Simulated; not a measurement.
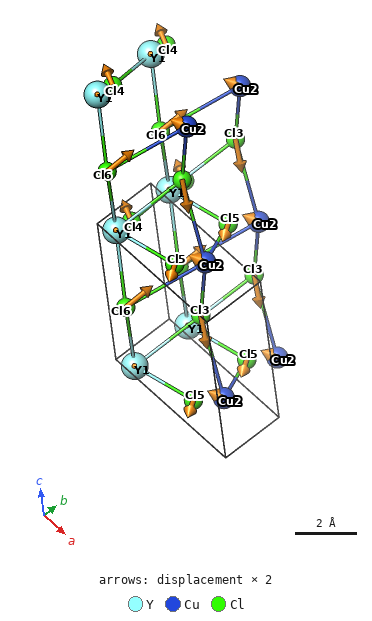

This is a relaxation of crystalline YCuCl4 (built on the WOF4-79 type type). The starting structure is drawn; orange arrows show the displacements (the part carried along by the change of the cell is left out), magnified 2 times.

The picture is a ball-and-stick view of the cell of the calculation, repeated 1 × 2 × 2 with one cell outlined, seen slightly off an axis.

Case: shaken.

Method: DFT, PBEsol, plane waves, PAW.

Input
```yaml
crystal:
  lattice:
    - [-3.10718929, 3.1220525124, 3.1647657909]
    - [3.0999981584, -3.1392166478, 3.1746754014]
    - [3.1641313365, 3.1961586943, -3.1818208224]
  atoms:
    - { symbol: "Y", position: [0.1125557107, 0.1206123401, -0.0029620243] }
    - { symbol: Cu, position: [0.6603879475, 0.6647395347, -0.0044320655] }
    - { symbol: Cl, position: [0.5346524933, 0.6697820122, 0.5120938662] }
    - { symbol: Cl, position: [0.0291737036, 0.5360626438, 0.8789909247] }
    - { symbol: Cl, position: [0.6548250744, 0.1508502764, 0.1296719438] }
    - { symbol: Cl, position: [0.1595347381, 0.0275800579, 0.4915365275] }
kpoints:
  mp_grid: { grid: [4, 4, 4] }
hamiltonian:
  xc: pbesol
scf:
  occupations: { method: fermi_dirac, width: 0.05 }
relax:
  f_tol: 0.01
  cell: {}
  max_steps: 120
```

Launched with:
```bash
dft run input.yaml --threads 2 --pin off --max-ram 2211MiB --backend cpu --events-out ev --progress --plain --runs-dir out
```

Q: Atoms of which element are displaced furthest, and by how much?

A: Chlorine: up to 0.61 Å, against 0.35 Å for copper.

Q: Describe the change and its energy.

A: Over 9 accepted moves (12 points after the start) the energy falls by 167 meV per atom. Largest force component: 0.19 eV/Å at the start, 0.00098 eV/Å at the end. The pressure goes from −1.79 to 0.02 GPa. The line search rejected the trial steps at points 1, 8 of the run, counted from 0. The SCF was repeated once at an unchanged geometry on a basis and grid sized afresh for the cell, which shifted the energy by 0.2 meV per atom at most. The largest move relative to the cell is that of Cl3, 0.61 Å roughly along [1 0 −3]. By element the largest moves are Cl 0.61 Å, Cu 0.35 Å, Y 0.06 Å. Cell: a 5.424 → 5.569 Å (+2.7 %), b 5.435 → 5.563 Å (+2.3 %), c 5.509 → 5.571 Å (+1.1 %), α 110.2° → 113.6°, β 109.4° → 104.1°, γ 108.6° → 110.9°. Volume +5.1 %. Some distances before and after: Cu2–Cl3 3.132 → 2.279 Å, Cu2–Cl3 (another image) 2.533 → 3.352 Å, Cu2–Cl6 3.074 → 2.277 Å, Cu2–Cl6 (another image) 2.580 → 3.344 Å. Near contacts open: Cu2–Cl3 (2.53 → 3.35 Å). Bond angles that change, for instance: Cl4–Cu2–Cl5 127.2° → 109.1°, Y1–Cl4–Cu2 64.2° → 80.1°, Y1–Cl5–Cu2 64.6° → 80.1°. Within 0.06 Å the space group is P1 at the start and I222 at the end; at a tighter tolerance it can be lower.

The PBEsol relaxation behind this (6 atoms in its input) needed 1.8 min of wall time on 2 threads of Arm Neoverse V1, with a peak memory of 0.46 GiB. The host was shared, and the program was a development build.
